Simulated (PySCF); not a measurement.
# [In(NMe2)H3]- (C₂H₉InN, charge −1): electronic structure

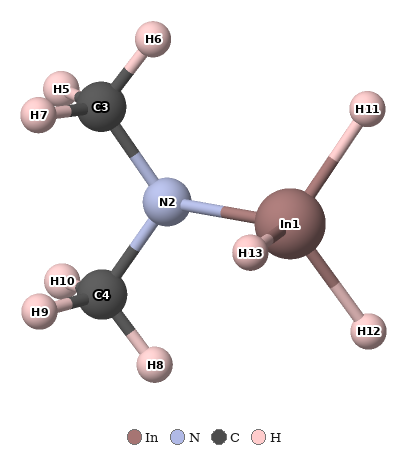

The molecule, with its atoms numbered as below. No frequency check shows the geometry to be a minimum.

Geometry (Å), atoms numbered from 1:

```
In1     -0.8283    0.0006   -0.0049
N2       1.2245    0.0005    0.3064
C3       1.9598    1.1909   -0.0616
C4       1.9588   -1.1920   -0.0583
H5       2.9183    1.2208    0.4746
H6       1.3652    2.0650    0.2160
H7       2.1724    1.2447   -1.1441
H8       1.3635   -2.0648    0.2216
H9       2.1714   -1.2489   -1.1407
H10      2.9173   -1.2213    0.4779
H11     -1.5214    1.4128    0.6964
H12     -1.5226   -1.4089    0.7002
H13     -1.3611   -0.0234   -1.6871
```

### 1. Bonding charge

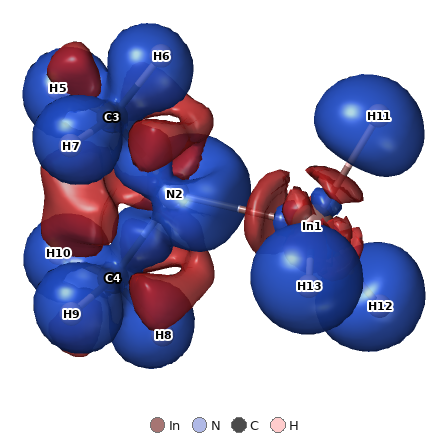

Deformation density (molecule less spherical, spin-averaged free atoms at the same positions), surfaces at ±0.06 e/Å³; blue: gain, red: loss.

PySCF calculation, PBE0/def2-SVPD, gas phase; geometry: GFN2-xTB. Core potentials replace the inner electrons of In; spin–orbit coupling isn't included.

Q: Describe the bonding that the map shows.

A: C4–H8 and C3–H6: +0.69 e/Å³ at the bond critical point (bond length 1.09 Å). C3–H5 and C4–H10: +0.65 e/Å³ at the bond critical point (bond length 1.10 Å). C4–H9 and C3–H7: +0.64 e/Å³ at the bond critical point (bond length 1.10 Å). N2–C3 and N2–C4: +0.38 e/Å³ at the bond critical point (bond length 1.45 Å). In1–H12 and In1–H11: +0.13 e/Å³ at the bond critical point (bond length 1.72 Å). In1–H13: +0.12 e/Å³ at the bond critical point (bond length 1.76 Å). In1–N2: +0.03 e/Å³ at the bond critical point (bond length 2.08 Å); up to 0.6 Å beside the axis the gain reaches +0.22 e/Å³. In all, 3.0 electrons gather in the regions of gain relative to the promolecule of neutral atoms (this includes the anion's extra charge). A small or negative value marks a very polar bond, one between electron-rich atoms, whose free-atom densities already overlap strongly, a long bond to a heavier atom, or a closed-shell contact such as a hydrogen bond.

### 2. Bond critical points

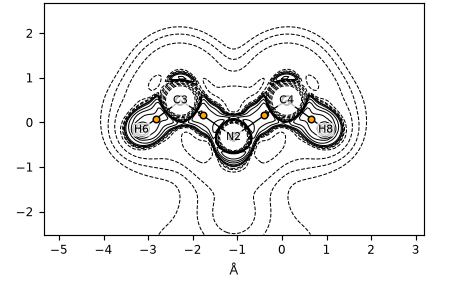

Negative Laplacian of the density (−∇²ρ) in the plane of N2, C3, C4, H6 and H8 (solid lines positive, dashed lines negative, contours at ±0.02 to ±8 a.u.), with bond paths and bond critical points (dots).

Q: Sort the bonds in the plane by the sign of ∇²ρ at their critical points.

A: Concentrated (∇²ρ < 0): C4–H8 and C3–H6 (−1.02 a.u.); N2–C3 and N2–C4 (−0.75 a.u.). At none is it depleted.

Q: Where along C4–H8 does the critical point lie?

A: 0.68 Å from C4 and 0.41 Å from H8.

### 3. Electrostatic potential

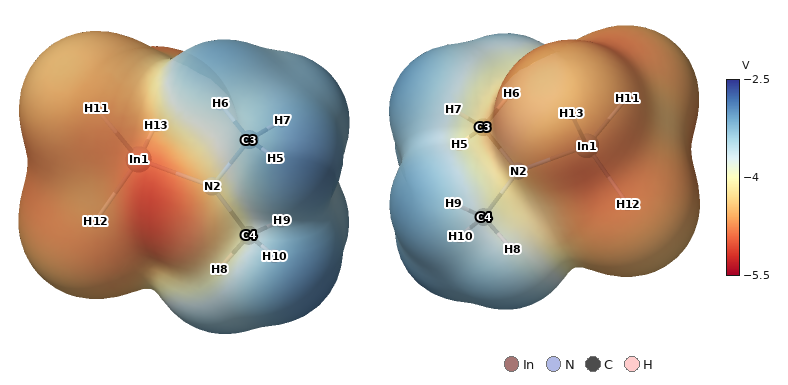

Electrostatic potential on the surface of electron density 0.001 a.u. (back view left, front view right).

Q: Where are the extremes of the potential on the surface?

A: Highest: −2.86 V, 1.5 Å from H5, and at like points elsewhere. Lowest: −5.19 V, 2.1 Å from N2. The surface is sampled at points, so like sites can differ by a few per cent and only the strongest of them is named.

Q: What volume does the surface enclose?

A: About 153 Å³.

### 4. Removing or adding an electron

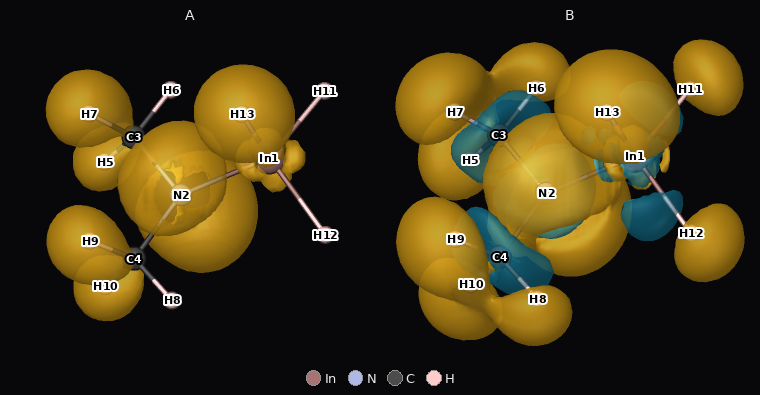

The Fukui function f⁻ from two separate SCF calculations and the density of the HOMO, at ±0.01 e/Å³ (yellow positive, teal negative).

Q: Which panel is which, and how good is the frozen-orbital picture?

A: B is f⁻ (it has negative regions), A the HOMO density. The HOMO lies on N2 (52 %), In1 (9 %) and H13 (9 %); f⁻ (Hirshfeld-condensed) is largest on N2 (0.23); the vertical detachment energy is 2.80 eV (the stability of the neutral species's solution wasn't checked). Relaxation shifts 33 % of the electron between atoms. The orbital energy is −1.09 eV.

Of two timed runs behind this (inputs of 13 atoms), the shorter took 14 s of wall time and the longer 39 s, on one thread of Intel Xeon 6975P-C (Granite Rapids). The hosts were shared, so the times are rough.
